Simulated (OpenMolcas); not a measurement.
# C2F4O: geometry relaxation (part 1 of 4)

- system: C2F4O, SMILES O=C(F)C(F)(F)F
- method: CASSCF/6-31G (OpenMolcas 26.06)

The geometry comes from this level: PBE0-D4/def2-TZVP.

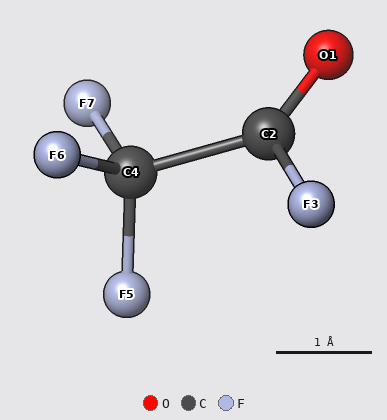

**Figure 1.** The structure as given in the input (ball-and-stick view, seen at a tilt; atoms are numbered from 1 in the order of the input). Bond lengths as drawn: C–C 1.54 Å, C–F 1.32 to 1.33 Å and C–O 1.17 Å.

### Input
```
&GATEWAY
  BASISSET
  O.6-31G....
  O1 1.061180 -1.396170 0.701140 angstrom
  End of Basis
  BASISSET
  C.6-31G....
  C2 0.088980 -0.798110 0.435150 angstrom
  C4 0.018150 0.551850 -0.306440 angstrom
  End of Basis
  BASISSET
  F.6-31G....
  F3 -1.136840 -1.201010 0.739860 angstrom
  F5 -0.697880 0.418270 -1.418740 angstrom
  F6 -0.564330 1.461580 0.468830 angstrom
  F7 1.230750 0.963590 -0.619810 angstrom
  End of Basis
  RICD
>>> COPY $CurrDir/step2.RasOrb $Project.RasOrb
>>> EXPORT MOLCAS_MAXITER=40
>>> Do While

&SEWARD

&RASSCF
  FILEORB
  $Project.RasOrb
  SPIN
  1
  NACTEL
  8 0 0
  INACTIVE
  24
  RAS2
  7
  ORBLISTING
  Nothing

&SLAPAF
>>> EndDo
```

Command:
```bash
export MOLCAS_MEM=1860
pymolcas step5.inp > step5.log
```

### Log
```
--- Start Module: gateway ---

                                              &GATEWAY

                       available to each process: 1.9 GB of memory, 1 thread

++    Symmetry information:
      ---------------------

                    Character Table for C1

                             E
                    a        1  x, y, xy, Rz, z, xz, Ry, yz, Rx, I
--

++    Basis set information:
      ----------------------

      Basis set label: O.6-31G.........

      Electronic valence basis set:
      ------------------
      Associated Effective Charge   8.000000 au
      Associated Actual Charge      8.000000 au
      Nuclear Model: Point charge

      Shell  nPrim  nBasis  Cartesian Spherical Contaminant
         s      10       3        X
         p       4       2        X

      Basis set label: C.6-31G.........

      Electronic valence basis set:
      ------------------
      Associated Effective Charge   6.000000 au
      Associated Actual Charge      6.000000 au
      Nuclear Model: Point charge

      Shell  nPrim  nBasis  Cartesian Spherical Contaminant
         s      10       3        X
         p       4       2        X

      Basis set label: F.6-31G.........

      Electronic valence basis set:
      ------------------
      Associated Effective Charge   9.000000 au
      Associated Actual Charge      9.000000 au
      Nuclear Model: Point charge

      Shell  nPrim  nBasis  Cartesian Spherical Contaminant
         s      10       3        X
         p       4       2        X
--

++    Molecular structure info:
      -------------------------

                    ************************************************
                    **** Cartesian Coordinates / bohr, angstrom ****
                    ************************************************

     Center  Label                x              y              z                     x              y              z
        1      O1               2.005340      -2.638379       1.324963              1.061180      -1.396170       0.701140
        2      C2               0.168148      -1.508209       0.822314              0.088980      -0.798110       0.435150
        3      C4               0.034299       1.042845      -0.579088              0.018150       0.551850      -0.306440
        4      F3              -2.148316      -2.269580       1.398133             -1.136840      -1.201010       0.739860
        5      F5              -1.318802       0.790416      -2.681030             -0.697880       0.418270      -1.418740
        6      F6              -1.066429       2.761986       0.885960             -0.564330       1.461580       0.468830
        7      F7               2.325780       1.820921      -1.171271              1.230750       0.963590      -0.619810

                    ***************************************
                    *    InterNuclear Distances / bohr    *
                    ***************************************

               1 O1            2 C2            3 C4            4 F3            5 F5            6 F6
    1 O1       0.000000
    2 C2       2.214771        0.000000
    3 C4       4.589316        2.913713        0.000000
    4 F3       4.170638        2.505446        4.432310        0.000000
    5 F5       6.233340        4.446135        2.512521        5.166356        0.000000
    6 F6       6.228357        4.445537        2.512650        5.171988        4.083406        0.000000
    7 F7       5.120471        4.439918        2.491380        6.584191        4.077290        4.077363

               7 F7
    7 F7       0.000000

                    *******************************************
                    *    InterNuclear Distances / angstrom    *
                    *******************************************

               1 O1            2 C2            3 C4            4 F3            5 F5            6 F6
    1 O1       0.000000
    2 C2       1.172007        0.000000
    3 C4       2.428561        1.541870        0.000000
    4 F3       2.207007        1.325825        2.345477        0.000000
    5 F5       3.298541        2.352793        1.329569        2.733918        0.000000
    6 F6       3.295904        2.352477        1.329637        2.736898        2.160845        0.000000
    7 F7       2.709637        2.349503        1.318381        3.484204        2.157609        2.157648

               7 F7
    7 F7       0.000000

                    **************************************
                    *    Valence Bond Angles / degree    *
                    **************************************
                          Atom centers                 Phi
                      1 O1       2 C2       3 C4       126.44
                      1 O1       2 C2       4 F3       124.04
                      3 C4       2 C2       4 F3       109.52
                      2 C2       3 C4       5 F5       109.82
                      2 C2       3 C4       6 F6       109.80
                      2 C2       3 C4       7 F7       110.21
                      5 F5       3 C4       6 F6       108.70
                      5 F5       3 C4       7 F7       109.14
                      6 F6       3 C4       7 F7       109.14

           ***************************************************************
           *              Valence Dihedral Angles / degree               *
           ***************************************************************
                    Atom centers                       Phi1     Phi2     Theta
           1 O1       2 C2       3 C4       5 F5        126.44   109.82   120.48
           1 O1       2 C2       3 C4       6 F6        126.44   109.80  -120.05
           1 O1       2 C2       3 C4       7 F7        126.44   110.21     0.21
           4 F3       2 C2       3 C4       5 F5        109.52   109.82   -59.54
           4 F3       2 C2       3 C4       6 F6        109.52   109.80    59.93
           4 F3       2 C2       3 C4       7 F7        109.52   110.21  -179.81
--

            Nuclear Potential Energy            336.98226947 au

--- Stop Module: gateway /rc=_RC_ALL_IS_WELL_ ---

>>> COPY step2.RasOrb step5.RasOrb

>>> EXPORT MOLCAS_MAXITER = 40

--- Start Module: seward ---

                                              &SEWARD

                       available to each process: 1.9 GB of memory, 1 thread

               SEWARD will generate:
                  Multipole Moment integrals up to order  2
                  Kinetic Energy integrals
                  Nuclear Attraction integrals (point charge)
                  One-Electron Hamiltonian integrals
                  Velocity integrals
                  Orbital angular momentum around ( -0.0641   0.0964  -0.0490 )
                  Velocity quadrupole around ( -0.0641   0.0964  -0.0490 )
                  RI decomposed two-electron repulsion integrals stored Cholesky style
                   - acCD auxiliary basis
                   - CD Threshold:   1.00E-04

                   Integrals are discarded if absolute value <: 1.00E-14
                   Integral cutoff threshold is set to       <: 1.00E-16

            Nuclear Potential Energy            336.98226947 au

      Basis set specifications :
      Symmetry species         a
      Basis functions           63

--- Stop Module: seward /rc=_RC_ALL_IS_WELL_ ---

--- Start Module: rasscf ---

                                              &RASSCF

                       available to each process: 1.9 GB of memory, 1 thread

      Header of the ONEINT file:
      --------------------------

      OrdInt status: non-squared

      Cartesian coordinates in angstrom:
      -----------------------------------------------------
      No.  Label        X            Y            Z
      -----------------------------------------------------
       1   O1         1.06118000  -1.39617000   0.70114000
       2   C2         0.08898000  -0.79811000   0.43515000
       3   C4         0.01815000   0.55185000  -0.30644000
       4   F3        -1.13684000  -1.20101000   0.73986000
       5   F5        -0.69788000   0.41827000  -1.41874000
       6   F6        -0.56433000   1.46158000   0.46883000
       7   F7         1.23075000   0.96359000  -0.61981000
      -----------------------------------------------------
      Nuclear repulsion energy =  336.98226947

++    Wave function specifications:
      -----------------------------

      Number of closed shell electrons          48
      Number of electrons in active shells       8
      Max number of holes in RAS1 space          0
      Max nr of electrons in RAS3 space          0
      Number of inactive orbitals               24
      Number of active orbitals                  7
      Number of secondary orbitals              32
      Spin quantum number                      0.0
      State symmetry                             1
--

++    Orbital specifications:
      -----------------------

      Symmetry species                           1
                                                 a
      Frozen orbitals                            0
      Inactive orbitals                         24
      Active orbitals                            7
      RAS1 orbitals                              0
      RAS2 orbitals                              7
      RAS3 orbitals                              0
      Secondary orbitals                        32
      Deleted orbitals                           0
      Number of basis functions                 63
--

++    CI expansion specifications:
      ----------------------------

      Number of CSFs                           490
      Number of spin combinations              630
      Number of determinants                  1225
      Number of root(s) required                 1
      Root chosen for geometry opt.              1
      CI root used                               1

      highest root included in the CI            1
      max. size of the explicit Hamiltonian    200
--

++    Optimization specifications:
      ----------------------------

      RASSCF algorithm: LK RI/DF
      Maximum number of macro iterations       200
      Maximum number of SX iterations          100
      Threshold for RASSCF energy            1.000E-08
      Threshold for max MO rotation          1.000E-01
      Threshold for max BLB element          1.000E-04
      Level shift parameter                  5.000E-01
      Make Quasi-Newton update
--

      The MO-coefficients are taken from the file:
      step5.RasOrb
      Title: RASSCF average (pseudo-natural) orbitals

      Total molecular charge    0.00

      ************************************************************************************************************************
      *                                            Wave function control section                                             *
      ************************************************************************************************************************

                                         RASSCF iterations: Energy and convergence statistics
                                         ----------------------------------------------------

          iter iter root      energy       change     param      element    value   shift minimum  type update hh:mm:ss
 Nr of preliminary CI iterations:   4
        1   1    5    1  -548.25059859    0.00E+00  -1.13E-04   25  43 1  1.35E-05   0.00   0.00    SX    NO    0:00:00
        2   1    4    1  -548.25059860   -6.80E-09  -3.22E-05   26  59 1  4.09E-06   0.00   0.00    SX    NO    0:00:00
        3   1    3    1  -548.25059860   -4.39E-10  -2.12E-05   28  39 1 -1.42E-06   0.00   0.00    SX    NO    0:00:00
        4   4    5    1  -548.25059876   -1.58E-07*  7.50E-05   27  45 1 -1.34E-05   0.00   0.00    SX    NO    0:00:00
        5   2    4    1  -548.25059876   -3.25E-09   7.05E-05    5  31 1 -3.99E-06   0.00   1.59    QN   YES    0:00:00
      Convergence after  5 iterations
        6   2    4    1  -548.25059876   -1.00E-09   7.05E-05   16  53 1 -3.11E-06   0.00   1.59    QN   YES    0:00:00

      ************************************************************************************************************************
                                                      Wave function printout:
                       occupation of active orbitals, and spin coupling of open shells (u,d: Spin up or down)
      ************************************************************************************************************************

      Note: transformation to natural orbitals
      has been made, which may change the order of the CSFs.

      printout of CI-coefficients larger than  0.05 for root  1
      energy=    -548.250599
      conf/sym  1111111     Coeff  Weight
             1  2222000  -0.97416 0.94899
            20  22udu0d  -0.05063 0.00256
            71  2202200   0.13885 0.01928
            97  2ud2u0d  -0.05067 0.00257

      Natural orbitals and occupation numbers for root  1
      sym 1:   1.997784   1.978465   1.941073   1.977920   0.060715   0.021643   0.022400

      ************************************************************************************************************************
      *                                                    Final results                                                     *
      ************************************************************************************************************************

++    Final optimization conditions:
      ------------------------------

      Average CI energy                            -548.25059876
      RASSCF energy for state  1                   -548.25059876
      Super-CI energy                                -0.00000000
      RASSCF energy change                            0.00000000
      Max change in MO coefficients               1.480E-04
      Max non-diagonal density matrix element     7.051E-05
      Maximum BLB matrix element                 -3.105E-06
      (orbital pair  16,  53 in symmetry   1)
      Norm of electronic gradient            1.243E-05
--

      Final state energy(ies):
      ------------------------

::    RASSCF root number  1 Total energy:   -548.25059876
      Von Neumann Entropy (Root   1) =  0.37106

      Mulliken population analysis for root number:  1
      -----------------------------------------------

++    Molecular charges:
      ------------------

      Mulliken charges per centre
      ---------------------------

                O1      C2      C4      F3      F5      F6      F7
      Total    8.2817  5.3434  4.9054  9.3770  9.3646  9.3647  9.3632

      N-E     -0.2817  0.6566  1.0946 -0.3770 -0.3646 -0.3647 -0.3632

      Total electronic charge=   56.000000

      Total            charge=   -0.000000
--

      Expectation values of various properties for root number:  1
      -----------------------------------------------------------

++    Molecular properties:
      ---------------------

      Charge (e):
                      =   -0.0000
      Dipole Moment (debye):
      Origin of the operator (angstrom)=   -0.0339    0.0510   -0.0259
                   X=  1.7858E-01               Y= -1.0675E-02               Z= -7.6385E-03           Total=  1.7906E-01
      Quadrupole Moment (debye*angstrom):
      Origin of the operator (angstrom)=   -0.0339    0.0510   -0.0259
                  XX= -4.0794E+01              XY=  3.3637E-01              XZ=  1.3128E-01              YY= -3.9176E+01
                  YZ=  1.7128E+00              ZZ= -3.6995E+01
      In traceless form (debye*angstrom)
                  XX= -2.7088E+00              XY=  5.0455E-01              XZ=  1.9692E-01              YY= -2.8197E-01
                  YZ=  2.5691E+00              ZZ=  2.9907E+00
--

      Average orbitals are written to the RASORB file
      Natural orbitals for root   1 are written to the RASORB.1 file
      Spin density orbitals for root   1 are written to the SPDORB.1 file

--- Stop Module: rasscf /rc=_RC_ALL_IS_WELL_ ---
--- Module rasscf spent 1 second ---

--- Start Module: slapaf ---

                                              &SLAPAF

                       available to each process: 1.9 GB of memory, 1 thread

--- Stop Module: slapaf /rc=_RC_INVOKED_OTHER_MODULE_ ---

--- Start Module: alaska ---

                                              &ALASKA

                       available to each process: 1.9 GB of memory, 1 thread

                     Threshold for contributions to the gradient: 1.000E-07

                    ********************************************
                    * Symmetry Adapted Cartesian Displacements *
                    ********************************************

           Irreducible representation : a
           Basis function(s) of irrep: x, y, xy, Rz, z, xz, Ry, yz, Rx, I

 Basis Label        Type   Center Phase
   1   O1           x         1     1
   2   O1           y         1     1
   3   O1           z         1     1
   4   C2           x         2     1
   5   C2           y         2     1
   6   C2           z         2     1
   7   C4           x         3     1
   8   C4           y         3     1
   9   C4           z         3     1
  10   F3           x         4     1
  11   F3           y         4     1
  12   F3           z         4     1
  13   F5           x         5     1
  14   F5           y         5     1
  15   F5           z         5     1
  16   F6           x         6     1
  17   F6           y         6     1
  18   F6           z         6     1
  19   F7           x         7     1
  20   F7           y         7     1
  21   F7           z         7     1

                     No automatic utilization of translational and rotational invariance of the energy is employed.

 RI-ERI gradients!
```

Time and hardware: the OpenMolcas run behind this (7 atoms in its input) took 20 s (wall time) on one thread of Intel Xeon Platinum 8259CL (Skylake/Cascade Lake). The host was shared with other jobs.
